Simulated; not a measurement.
A series of calculations on SiH2SCl

Part 1: Relaxation

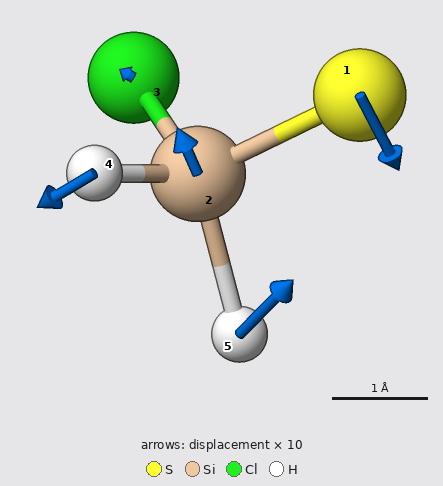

A constrained relaxation of SiH2SCl (multiplicity 2). The starting structure is drawn; blue arrows show the displacements, 10 times their true length. The two geometries are superimposed by the best rigid fit.

Style: ball-and-stick. Shown from a free direction.

All numbers below come from UKS PBE0-D4/def2-TZVP.

Input file:
```yaml
crystal:
  periodic: [false, false, false]
  atoms:
    - {symbol: S, position_ang: [-1.048687, -0.395444, 1.686184]}
    - {symbol: Si, position_ang: [0.114840, -0.061538, -0.035507]}
    - {symbol: Cl, position_ang: [-0.706910, 1.238733, -1.392419]}
    - {symbol: H, position_ang: [0.285655, -1.368195, -0.712720]}
    - {symbol: H, position_ang: [1.701277, 0.644622, 0.516072]}
basis:
  gaussian: {orbitals: def2-TZVP}
magnetization: {spin_polarized: true, initial_magnetization: 1}
hamiltonian: {xc: pbe0, dispersion: d4}
relax: {f_tol: 0.005, max_steps: 200, constraints: [{distance: [1, 4]}]}
```

> What did the optimiser do to the structure, and how much energy did it gain?

The largest moves after the best rigid fit, 0.11 Å, are those of S1 and H5. Largest moves by element: S 0.11 Å, H 0.11 Å, Si 0.06 Å, Cl 0.02 Å. Among the contacts that change: S1–Si2 2.105 → 2.079 Å, Si2–Cl3 2.051 → 2.043 Å. Among the angles between lasting bonds that change: S1–Si2–H5 107.2° → 100.0°, S1–Si2–H4 107.3° → 114.0°, H4–Si2–H5 112.3° → 109.8°. After 4 accepted moves (5 points after the start) the energy has fallen by 2.02 kJ/mol. The largest force component goes from 0.22 to 0.0041 eV/Å. The line search rejected the trial step at point 3 of the run, counted from 0.

Part 2: Relaxation

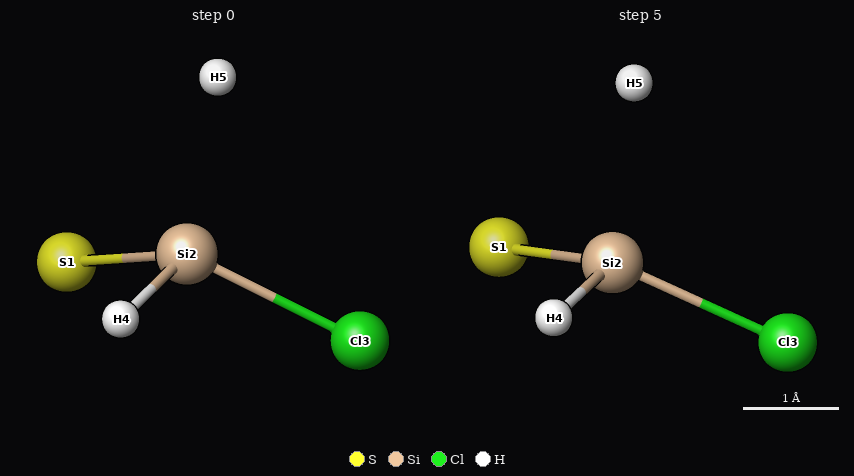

The structure of SiH2SCl (multiplicity 2) before (left) and after (right) a constrained relaxation, at one scale.

A ball-and-stick model, seen at a tilt.

These are results of UKS PBE0-D4/def2-TZVP, not measurements. Settings: held fixed: the distance between atoms 2 (Si) and 5 (H), counting from 1; force threshold 0.005 eV/Å; at most 200 steps.

Q: Summarise the run.

A: After 5 geometry steps the energy has fallen by 1.05 kcal/mol. Largest force component: 0.32 eV/Å at the start, 0.0016 eV/Å at the end. The atom that moves furthest after the best rigid fit is S1 (0.17 Å). By element the largest moves are S 0.17 Å, H 0.16 Å, Si 0.09 Å, Cl 0.03 Å. Some distances before and after: S1–Si2 2.105 → 2.059 Å, Si2–Cl3 2.051 → 2.039 Å, Si2–H4 1.482 → 1.476 Å. Among the angles between lasting bonds that change: S1–Si2–H4 107.3° → 116.9°, S1–Si2–Cl3 114.9° → 118.1°. The run took about 50 core-seconds on a shared host.

Part 3: Scan

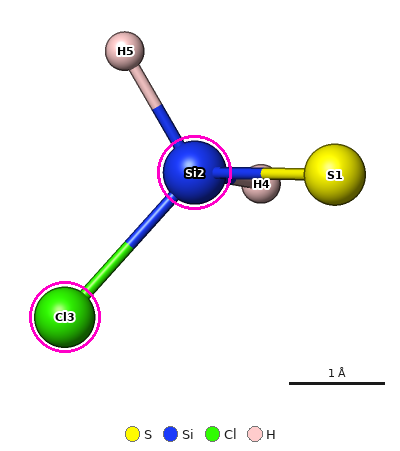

SiH₂SCl (multiplicity 2): the Si2–Cl3 distance is varied, with the rest of the molecule carried along rigidly. The picture shows the minimum geometry. The ringed atoms are those of the scanned coordinate. The picture is a ball-and-stick view, seen from a free direction.

Computed with an electronic-structure code: CCSD(T), wB97M-V, PBE0-D4, r2SCAN-D4, PBE-D4, B3LYP-D4, basis def2-TZVPP, on geometries moved rigidly from the minimum at PBE0-D4/def2-TZVP. Coupled cluster with a frozen core. Energies are counted from the PBE0-D4/def2-TZVP minimum geometry at the same level.

The input:
```yaml
crystal:
  periodic: [false, false, false]
  atoms:
    - {symbol: S, position_ang: [-1.048687, -0.395444, 1.686184]}
    - {symbol: Si, position_ang: [0.114840, -0.061538, -0.035507]}
    - {symbol: Cl, position_ang: [-0.706910, 1.238733, -1.392419]}
    - {symbol: H, position_ang: [0.285655, -1.368195, -0.712720]}
    - {symbol: H, position_ang: [1.405004, 0.512744, 0.413062]}
basis:
  gaussian: {orbitals: def2-TZVPP}
magnetization: {spin_polarized: true, initial_magnetization: 1}
correlation: {method: ccsd_t}
scf: {omitted_lower_state_checks: [cluster_reference]}
```

### What energies does the calculation give (the distance: 1.846, 1.887, 1.948, 2.018, 2.051, 2.096, 2.180, 2.269, 2.363, 2.461 Å)?

Energies in kJ/mol.

```tsv
distance (Å)	CCSD(T)	wB97M-V	PBE0-D4	r2SCAN-D4	PBE-D4	B3LYP-D4
1.846	54.8	52.6	51.4	52.5	56.7	55.7
1.887	33.1	31.6	30.7	31.7	35.1	34.2
1.948	12.2	11.5	11.0	11.6	13.8	13.2
2.018	1.3	1.1	1.0	1.2	2.0	1.8
2.051	0.0	0.0	0.0	0.0	0.0	0.0
2.096	1.4	1.6	1.7	1.3	0.3	0.6
2.180	11.6	11.9	12.1	11.0	8.2	9.2
2.269	30.1	30.5	30.5	28.6	23.8	25.5
2.363	55.0	55.5	55.0	52.1	45.4	47.9
2.461	84.4	85.0	83.7	79.7	70.9	74.3
```

With CCSD(T): of the computed points the lowest is at the distance 2.051 Å, 0.0 kJ/mol. The end points stand at 54.8 kJ/mol (1.846 Å) and 84.4 kJ/mol (2.461 Å). The curvature at the lowest point is about 19 eV/Å² (3.1 mdyn/Å). The well is steeper on the short side, as for any bond. At 2.461 Å the levels give PBE-D4 70.9 kJ/mol, B3LYP-D4 74.3 kJ/mol, r2SCAN-D4 79.7 kJ/mol, PBE0-D4 83.7 kJ/mol, CCSD(T) 84.4 kJ/mol, wB97M-V 85.0 kJ/mol. Closest to CCSD(T) there is wB97M-V.

As a plot:

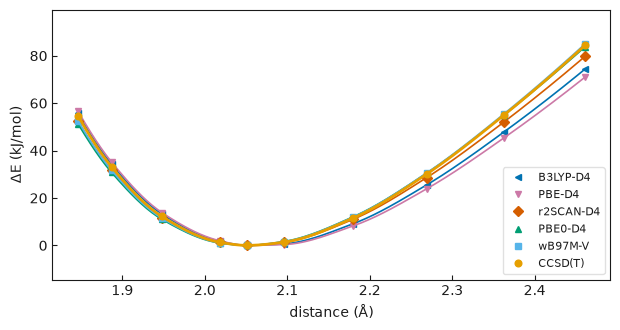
